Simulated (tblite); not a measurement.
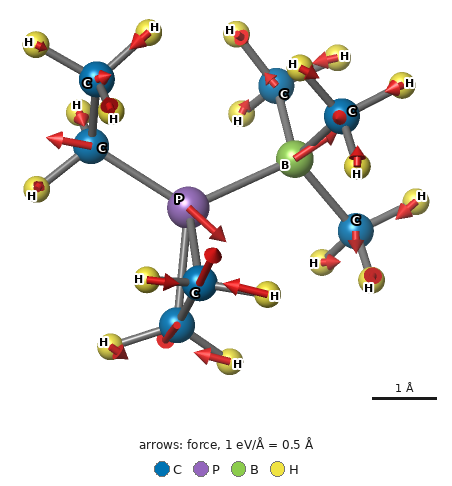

Starting geometry of C7H18BP with the computed forces as red arrows. The picture is a ball-and-stick view, seen at a tilt.

The calculation used tblite, GFN2-xTB geometry optimisation, gas phase. 

Is this structure relaxed? If not, where do the atoms go?

Answer. It isn't relaxed: the largest force vector, on a C atom, is 2.24 eV/Å. The final displacements have little in common with the starting forces (cosine between the two patterns 0.24). Over 124 geometry steps the energy falls by 0.729 eV. The largest moves after the best rigid fit, 0.40 Å, are those of H atoms. By element the largest moves are H 0.40 Å, B 0.28 Å, C 0.26 Å, P 0.14 Å. Near-neighbour distances that change, for instance: B–P 1.912 → 2.128 Å, C–C 1.452 → 1.518 Å, C–P 1.802 → 1.861 Å, C–H 1.125 → 1.081 Å. Bond angles that change, for instance: C–P–C 116.4° → 103.5°, C–P–C 112.3° → 103.4°, P–B–C 110.6° → 101.9°.
